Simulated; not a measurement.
## Nudged elastic band of BSiNH$_{5}$F$_{2}$ (part 2 of 2)

The same run, continued: BSiNH$_{5}$F$_{2}$, multiplicity 2; UKS PBE-D4/cc-pVDZ. It belongs to a series of runs on one base structure; here: band between the two ends.

Geometry of the input (Å):
```
B  -0.0175  -0.4000  -0.0851
F  -0.1619  -1.6119  0.5070
N  1.2319  0.2376  -0.1324
H  2.0625  -0.1623  0.2987
H  1.3617  1.1510  -0.5630
F  -1.1100  0.1546  -0.6546
Si 0.0129  0.2211  3.1592
H  -1.0875  -0.5836  3.8079
H  1.3090  -0.5549  3.1595
H  0.2008  1.5484  3.8600
```

**Output, continued**
```
NEB iter  42: max|band force component| = 7.711e-2 eV/Å  barrier→ = 1.2458 eV  barrier← = 0.0407 eV  CI = image 4  Δτ_max = 0.0500 Å  (154 SCF iters)
NEB iter  43: max|band force component| = 7.604e-2 eV/Å  barrier→ = 1.2457 eV  barrier← = 0.0406 eV  CI = image 4  Δτ_max = 0.0500 Å  (155 SCF iters)
NEB iter  44: max|band force component| = 5.171e-2 eV/Å  barrier→ = 1.2456 eV  barrier← = 0.0404 eV  CI = image 4  Δτ_max = 0.0500 Å  (154 SCF iters)
NEB iter  45: max|band force component| = 5.167e-2 eV/Å  barrier→ = 1.2455 eV  barrier← = 0.0404 eV  CI = image 4  Δτ_max = 0.0225 Å  (150 SCF iters)
the calculation of the forces begins
reference -15548.39101903 eV, -571.3928308714 hartree; 25, 24 occupied and 74, 75 virtual orbitals, 1152 factors
1152 factors; their error is unknown
mean field evaluation 1792: about -15516.9995 eV, gradient 8.3e1 eV
mean field -15548.37521290 eV, -571.3922500070 hartree, gradient 1.5e-5 eV, S^2 0.752878; 1 other end points of the search recorded, 0 dependent functions left out
the calculation of the forces begins
reference -15548.37525471 eV, -571.3922515432 hartree; 25, 24 occupied and 74, 75 virtual orbitals, 1152 factors
NEB iter  46: max|band force component| = 4.452e-2 eV/Å  barrier→ = 1.2454 eV  barrier← = 0.0403 eV  CI = image 4  Δτ_max = 0.0000 Å  (306 SCF iters)
```

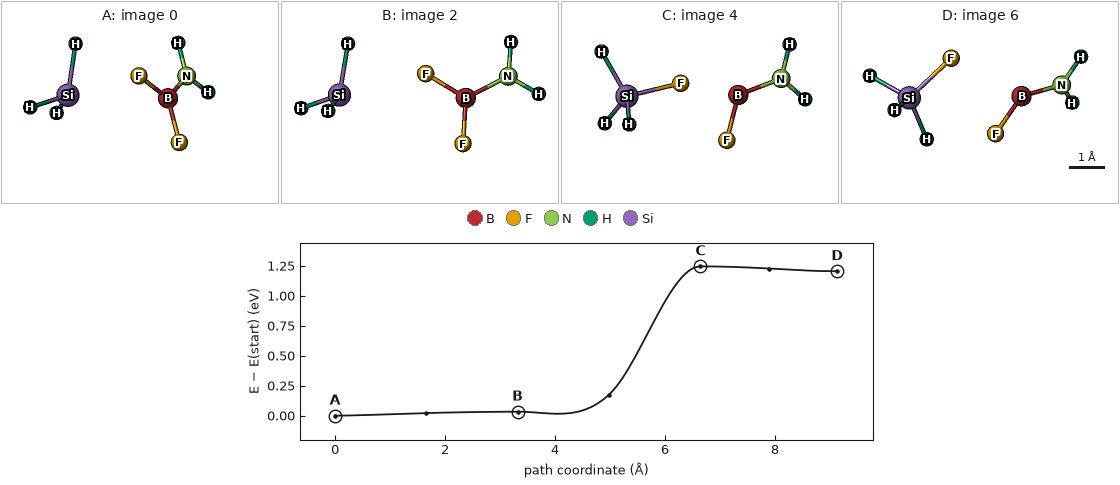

*Images of the last band (counted from 0; ball-and-stick, seen at a tilt) above the energy along the path; the line is a cubic interpolation that uses the forces.*

The highest image is number 4, 1.245 eV above the start and 0.040 eV above the end (the climbing image); the end lies 1.205 eV above the start. The path is 9.14 Å long. The band converged in 46 iterations.

```
Total energy: -15548.52539092 eV, -571.3977689471 hartree
Atom 0 at     0.381484    -0.576460    -0.114160 Å, force     0.001405     0.000305    -0.000079 eV/Å
Atom 1 at     0.830207     0.772171     2.290364 Å, force    -0.002073    -0.001685     0.000573 eV/Å
Atom 2 at     1.289044    -0.007807    -1.008094 Å, force    -0.010351    -0.002670     0.007032 eV/Å
Atom 3 at     2.258641    -0.310392    -1.070361 Å, force    -0.000148     0.001119    -0.001039 eV/Å
Atom 4 at     1.062848     0.816622    -1.575159 Å, force     0.001689     0.002143    -0.002438 eV/Å
Atom 5 at    -0.897538    -0.143464    -0.009874 Å, force     0.008226    -0.001116    -0.003176 eV/Å
Atom 6 at    -0.091684     0.013025     3.460814 Å, force     0.001520     0.000722    -0.001371 eV/Å
Atom 7 at    -1.170883    -0.787440     2.789807 Å, force    -0.000151     0.000961    -0.000312 eV/Å
Atom 8 at     0.822934    -0.870377     4.266899 Å, force    -0.000392    -0.000693    -0.000043 eV/Å
Atom 9 at    -0.683253     1.094122     4.326964 Å, force     0.000274     0.000915     0.000852 eV/Å
Dipole moment:     0.226787     0.078500    -0.075030 e Å
this run last wrote the band of iteration 46 to [file]; this run last wrote the band within `neb.f_tol` of iteration 19 to [file]
```

**The last band as extended XYZ (Å, eV, eV/Å)**
```
10
Properties=species:S:1:pos:R:3:forces:R:3 image=0 energy=-15549.77079
B    -0.0175   -0.4000   -0.0851    0.0124  -0.0054   0.0157
F    -0.1619   -1.6119    0.5070   -0.0023   0.0150  -0.0150
N     1.2319    0.2376   -0.1324   -0.0067   0.0093  -0.0083
H     2.0625   -0.1623    0.2987    0.0052   0.0030  -0.0035
H     1.3617    1.1510   -0.5630    0.0008  -0.0153   0.0149
F    -1.1100    0.1546   -0.6546   -0.0080  -0.0058   0.0003
Si    0.0129    0.2211    3.1592    0.0023   0.0069   0.0119
H    -1.0875   -0.5836    3.8079    0.0057   0.0054  -0.0004
H     1.3090   -0.5549    3.1595   -0.0070   0.0007   0.0003
H     0.2008    1.5484    3.8600   -0.0024  -0.0137  -0.0159
10
Properties=species:S:1:pos:R:3:forces:R:3 image=1 energy=-15549.74841
B     0.0654   -0.2973   -0.1579    0.0073  -0.0029   0.0041
F    -0.0740   -1.2002    0.8471   -0.0024  -0.0002  -0.0058
N     1.3316    0.1371   -0.5665   -0.0067  -0.0021   0.0046
H     2.1889   -0.1949   -0.1305    0.0014   0.0016   0.0044
H     1.4599    0.8101   -1.3187    0.0031   0.0035   0.0053
F    -1.0628    0.1554   -0.7471   -0.0078  -0.0009  -0.0023
Si   -0.0712    0.3331    3.5652    0.0012  -0.0010  -0.0016
H    -1.2002   -0.6627    3.6397   -0.0002   0.0003  -0.0006
H     1.2687   -0.3565    3.4788    0.0011  -0.0011  -0.0034
H    -0.1045    1.2761    4.7471    0.0030   0.0028  -0.0047
10
Properties=species:S:1:pos:R:3:forces:R:3 image=2 energy=-15549.73719
B     0.3062   -0.1649   -0.1295    0.0032  -0.0003  -0.0056
F     0.4740   -0.7961    1.0610    0.0082   0.0023  -0.0149
N     1.3806    0.0174   -1.0084    0.0025  -0.0013   0.0066
H     2.3217   -0.3066   -0.7973   -0.0005  -0.0032   0.0065
H     1.2754    0.4853   -1.9059    0.0023   0.0010   0.0036
F    -0.9343    0.2759   -0.4307   -0.0165  -0.0001   0.0082
Si   -0.2408    0.3593    3.8848    0.0004   0.0001  -0.0010
H    -1.3145   -0.6349    3.5218   -0.0005   0.0009  -0.0002
H     1.1131   -0.3000    3.9815    0.0005  -0.0006  -0.0006
H    -0.5795    1.0645    5.1798    0.0006   0.0013  -0.0025
10
Properties=species:S:1:pos:R:3:forces:R:3 image=3 energy=-15549.59516
B     0.5031   -0.0722    0.1335   -0.0050   0.2392   0.0714
F     1.0731    0.1270    1.3599    0.1699  -0.3105  -0.3491
N     1.2752    0.0094   -1.0303    0.0567   0.0467   0.0021
H     2.2837    0.1412   -1.0041    0.0121   0.1271   0.0504
H     0.8558    0.1709   -1.9420   -0.0531  -0.2201  -0.1089
F    -0.8240   -0.3101    0.0990    0.0198   0.0449   0.0040
Si   -0.2186    0.2095    3.6966   -0.0660   0.0441   0.0897
H    -1.0966   -0.8021    3.0003   -0.0311   0.0399   0.0520
H     0.9519   -0.4926    4.3458   -0.0171   0.0365   0.0159
H    -1.0019    1.0190    4.6987   -0.0861  -0.0477   0.1725
10
Properties=species:S:1:pos:R:3:forces:R:3 image=4 energy=-15548.52535
B     0.3815   -0.5765   -0.1142    0.0014   0.0003  -0.0001
F     0.8302    0.7722    2.2904   -0.0021  -0.0017   0.0006
N     1.2890   -0.0078   -1.0081   -0.0104  -0.0027   0.0070
H     2.2586   -0.3104   -1.0704   -0.0001   0.0011  -0.0010
H     1.0628    0.8166   -1.5752    0.0017   0.0021  -0.0024
F    -0.8975   -0.1435   -0.0099    0.0082  -0.0011  -0.0032
Si   -0.0917    0.0130    3.4608    0.0015   0.0007  -0.0014
H    -1.1709   -0.7874    2.7898   -0.0002   0.0010  -0.0003
H     0.8229   -0.8704    4.2669   -0.0004  -0.0007   0.0000
H    -0.6833    1.0941    4.3270    0.0003   0.0009   0.0009
10
Properties=species:S:1:pos:R:3:forces:R:3 image=5 energy=-15548.54306
B     0.1261   -0.3555   -0.2054   -0.0009   0.0008  -0.0022
F     1.2173   -0.0077    2.3309    0.0009  -0.0132   0.0025
N     1.1427    0.0297   -1.0789   -0.0052   0.0046   0.0033
H     1.8464   -0.6217   -1.4197   -0.0039   0.0002  -0.0062
H     1.3038    1.0076   -1.3441    0.0040   0.0037   0.0025
F    -0.7827    0.5301    0.2770    0.0049   0.0018   0.0041
Si   -0.0145   -0.1204    3.4559    0.0027  -0.0017  -0.0031
H    -1.1732   -0.8580    2.8482    0.0024  -0.0087   0.0014
H     0.5411   -0.8793    4.6325   -0.0022   0.0073   0.0110
H    -0.4052    1.2752    3.8607   -0.0028   0.0050  -0.0131
10
Properties=species:S:1:pos:R:3:forces:R:3 image=6 energy=-15548.56568
B    -0.0111   -0.2018   -0.3296    0.0037   0.0130   0.0001
F     1.0633   -0.8656    2.2388   -0.0036   0.0018  -0.0006
N     1.1238    0.2200   -1.0197    0.0045  -0.0014  -0.0031
H     1.6477   -0.3959   -1.6381   -0.0022   0.0028   0.0039
H     1.5523    1.1411   -0.8742   -0.0078  -0.0082   0.0013
F    -0.6856    0.6269    0.5135    0.0026  -0.0074  -0.0008
Si   -0.0086   -0.2525    3.3655   -0.0004   0.0002   0.0087
H    -1.3854   -0.7797    3.0744    0.0041   0.0036  -0.0025
H     0.4660   -0.7423    4.7104    0.0005  -0.0007  -0.0031
H     0.0394    1.2498    3.3160   -0.0015  -0.0037  -0.0040
```

**Results in brief**

```tsv
quantity	value
outcome	converged
highest image above the start	1.245 eV
highest image above the end	0.040 eV
wall time	4.5 min (CPU time 17 min)
peak memory	0.17 GiB
```

**Notes**

Whether the highest image is a saddle point, and of what order, was not checked.

Hardware used: 4 threads of Arm Neoverse V2. The host was shared, and the program was a development build.
